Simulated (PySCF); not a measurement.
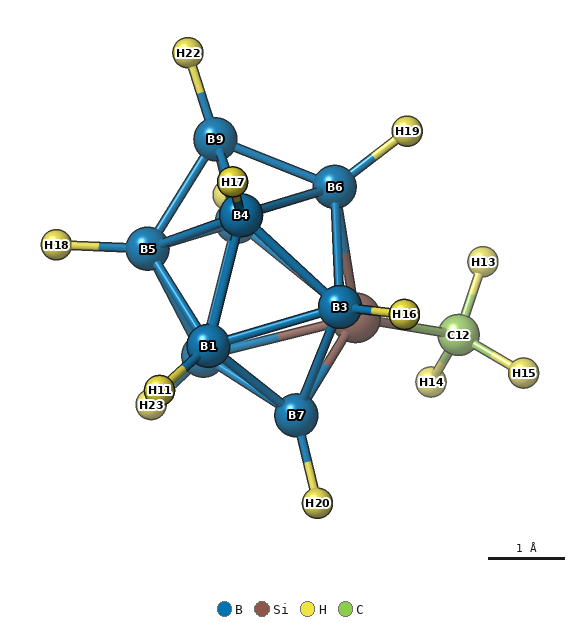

*The structure as given in the input (ball-and-stick view, seen at a tilt; atoms are numbered from 1 in the order of the input).*

## Run report: CH$_{12}$B$_{9}$Si (charge −1), NMR shielding calculation

CH$_{12}$B$_{9}$Si, charge −1, computed with GIAO PBE0/pcSseg-1 NMR shielding, non-relativistic, gas phase (PySCF 2.14.0).

The geometry comes from this level: PBE0-D3(BJ)/def2-SVP. It belongs to a series of runs on one base structure; here: vertex 2 B to Si. Figures and captions count atoms from 1; the log counts them from 0 in places.

## Input file
```
{"job": {"kind": "nmr", "xc": "PBE0", "basis": "pcSseg-1"}, "charge": -1, "multiplicity": 1}
B      0.285510     0.218838    -1.834954
Si    -0.197199     0.832771     0.885558
B      1.399581     0.531202    -0.430742
B      1.168942    -1.149413    -1.046011
B     -0.641668    -1.254892    -1.343340
B      0.905212    -0.886068     0.729730
B      0.046764     1.593422    -0.877340
B     -0.988717    -0.996061     0.419910
B      0.142862    -2.150820    -0.119312
B     -1.245325     0.376003    -0.866617
H      0.466554     0.427810    -3.012388
C     -0.527370     1.691638     2.514673
H     -0.448837     0.981410     3.349524
H     -1.541263     2.118882     2.504419
H      0.192938     2.508693     2.665858
H      2.525090     0.967230    -0.359024
H      2.116413    -1.638192    -1.618568
H     -1.296941    -1.838307    -2.177107
H      1.565626    -1.116995     1.720189
H      0.032630     2.755741    -1.198451
H     -1.900438    -1.321462     1.150137
H      0.175299    -3.338285     0.085434
H     -2.378384     0.676494    -1.163310
```

The first line tells a small driver script what to run in PySCF; the rest is the geometry in Å.

Hardware: 1 CPU thread, shared host.

Launched with:
```bash
OMP_NUM_THREADS=1 python <driver script> task.json out
```

## What the program printed
```
coarse grid: 19928 points
cycle   1  E = -557.9259652387  dE =  2.571e+00  |g| = 7.363e-01  |ddm| = 4.645e+00
cycle   2  E = -557.6680635111  dE =  2.579e-01  |g| = 1.194e+00  |ddm| = 3.107e+00
cycle   3  E = -558.1107075261  dE = -4.426e-01  |g| = 1.559e-01  |ddm| = 2.139e+00
cycle   4  E = -558.1165190729  dE = -5.812e-03  |g| = 6.627e-02  |ddm| = 2.951e-01
cycle   5  E = -558.1177153467  dE = -1.196e-03  |g| = 2.281e-02  |ddm| = 1.228e-01
cycle   6  E = -558.1178546315  dE = -1.393e-04  |g| = 6.892e-03  |ddm| = 4.012e-02
cycle   7  E = -558.1178690877  dE = -1.446e-05  |g| = 1.560e-03  |ddm| = 1.120e-02
cycle   8  E = -558.1178698045  dE = -7.168e-07  |g| = 4.093e-04  |ddm| = 2.964e-03
final grid: 188472 points
cycle   9  E = -558.1602014581  dE = -7.102e-05  |g| = 1.367e-02  |ddm| = 1.189e-01
cycle  10  E = -558.1601354238  dE =  6.603e-05  |g| = 2.034e-02  |ddm| = 4.536e-02
cycle  11  E = -558.1602558638  dE = -1.204e-04  |g| = 1.997e-03  |ddm| = 2.683e-02
cycle  12  E = -558.1602570245  dE = -1.161e-06  |g| = 3.416e-04  |ddm| = 3.097e-03
cycle  13  E = -558.1602570500  dE = -2.551e-08  |g| = 1.889e-04  |ddm| = 7.729e-04
cycle  14  E = -558.1602570603  dE = -1.023e-08  |g| = 3.724e-05  |ddm| = 3.131e-04
cycle  15  E = -558.1602570606  dE = -3.156e-10  |g| = 2.101e-05  |ddm| = 8.741e-05
```

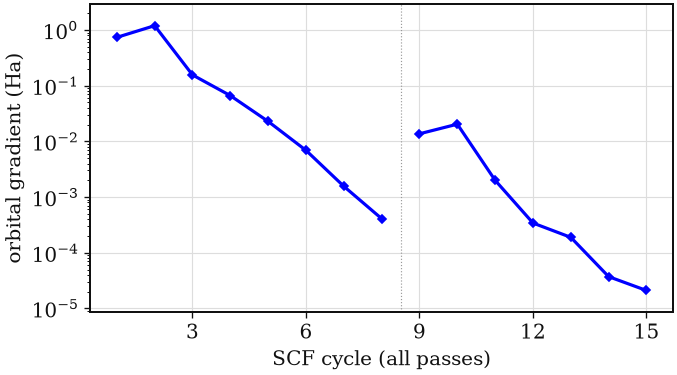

*Convergence of the self-consistent field: orbital gradient against the SCF cycle. The dotted line marks the change from a coarse to the final integration grid.*

The first 8 cycles use a coarse grid, the final grid takes over at cycle 9, and the field converges after 15 cycles in all.

```
converged SCF energy = -558.1602570606

GIAO shielding tensors (ppm)
atom      isotropic    diamagn.    paramagn.     s11        s22        s33       span
  0 B      135.908     199.059     -63.151    113.674    130.457    163.593     49.918
  1 Si     422.229     889.920    -467.691    309.178    429.235    528.273    219.096
  2 B      126.722     197.281     -70.559     91.648    122.254    166.263     74.615
  3 B      126.471     197.369     -70.898     91.062    126.276    162.075     71.013
  4 B      126.629     197.396     -70.767     91.340    126.061    162.488     71.148
  5 B      140.553     200.012     -59.459    104.990    145.386    171.283     66.293
  6 B      117.792     198.944     -81.153    108.369    121.847    123.158     14.789
  7 B      140.974     200.087     -59.113    105.439    145.846    171.636     66.197
  8 B       93.656     195.169    -101.513     61.400    108.173    111.396     49.997
  9 B      126.301     197.425     -71.124     91.104    121.211    166.587     75.482
 10 H       30.662      29.009       1.654     24.595     25.634     41.758     17.163
 11 C      196.724     255.579     -58.855    187.158    199.147    203.867     16.709
 12 H       31.015      31.668      -0.653     23.347     29.798     39.900     16.554
 13 H       31.254      30.892       0.362     25.173     28.541     40.049     14.876
 14 H       30.993      30.735       0.258     24.508     28.674     39.796     15.288
 15 H       30.018      30.689      -0.670     24.893     25.737     39.425     14.532
 16 H       29.947      28.887       1.059     24.513     25.573     39.754     15.241
 17 H       29.942      28.892       1.051     24.521     25.570     39.735     15.214
 18 H       30.834      31.396      -0.562     25.222     26.860     40.420     15.198
 19 H       28.120      32.156      -4.037     24.041     24.594     35.723     11.682
 20 H       30.849      31.395      -0.546     25.230     26.889     40.427     15.198
 21 H       26.566      30.201      -3.635     23.547     23.937     32.215      8.667
 22 H       30.013      30.719      -0.706     24.900     25.772     39.366     14.466
```

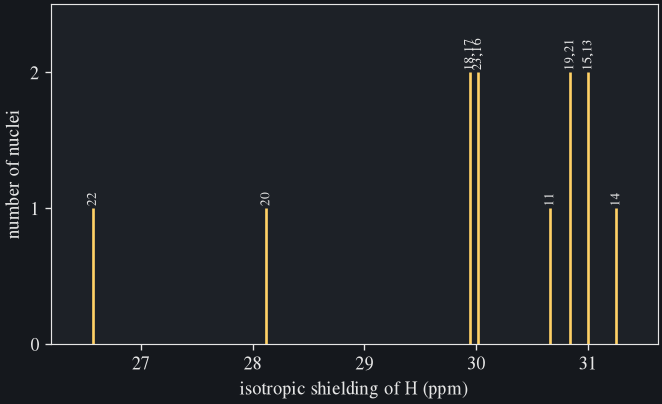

*Isotropic shieldings of the hydrogen nuclei in this fixed geometry, labelled by atom number; shielding grows to the right, so chemical shift grows to the left.*

The least shielded is H22 (26.6 ppm), the most shielded H14 (31.3 ppm).

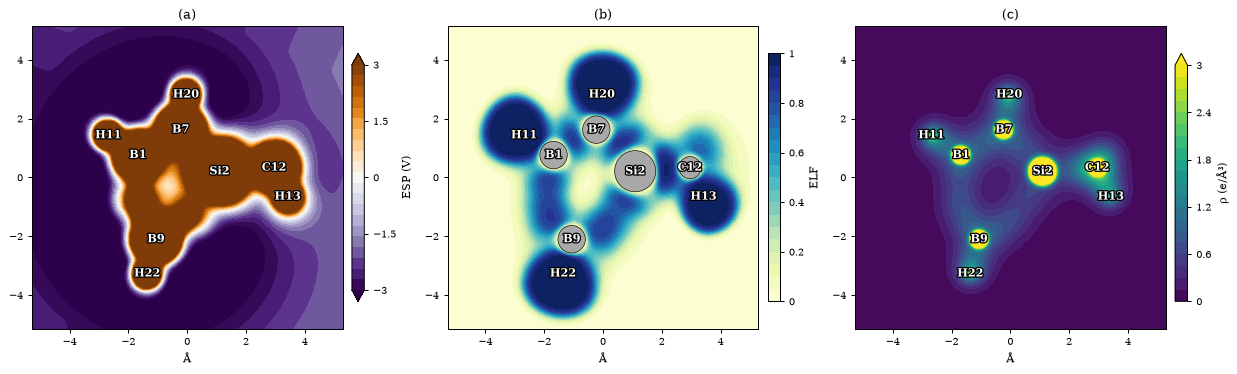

*(a) electrostatic potential; (b) electron localisation function; (c) total electron density on the plane of atoms B7, B1 and H11. Grey discs, where drawn, cover atomic cores.*

Atoms in the plane: B, Si, H and C. Si–B (1.94 Å): ρ is about 0.73 e/Å³ halfway; the ELF peaks at about 0.80 between the atoms, which marks a covalent bond.

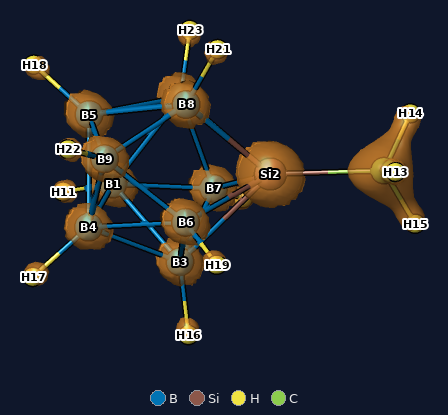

*Isosurface of the total electron density at 1.5 e/Å³ (orange), seen from the side.*

At this value the surface falls into 20 separate pieces. It is pinched off along the B–B (1.69 Å), C–Si (1.87 Å) and Si–B (1.94 Å) contacts. On the grid the lowest density along these lines, outside the cores, is 0.88 e/Å³ (B–B, 1.69 Å), 0.79 e/Å³ (C–Si, 1.87 Å), 0.7 e/Å³ (Si–B, 1.94 Å) and 1.8 e/Å³ (C–H, 1.10 Å).

## Key numbers

```json
{"quantity": "outcome", "value": "converged"}
{"quantity": "total energy", "value": "−558.160257 hartree"}
{"quantity": "HOMO", "value": "−2.94 eV"}
{"quantity": "LUMO", "value": "3.41 eV"}
{"quantity": "isotropic shielding, B", "value": "93.7 to 141.0 ppm"}
{"quantity": "isotropic shielding, Si", "value": "422.2 ppm"}
{"quantity": "isotropic shielding, H", "value": "26.6 to 31.3 ppm"}
{"quantity": "isotropic shielding, C", "value": "196.7 ppm"}
{"quantity": "wall time", "value": "1.7 min"}
{"quantity": "peak memory", "value": "1.3 GiB"}
```

Hardware: one thread of Intel Xeon Platinum 8488C. The machine was shared with other jobs.
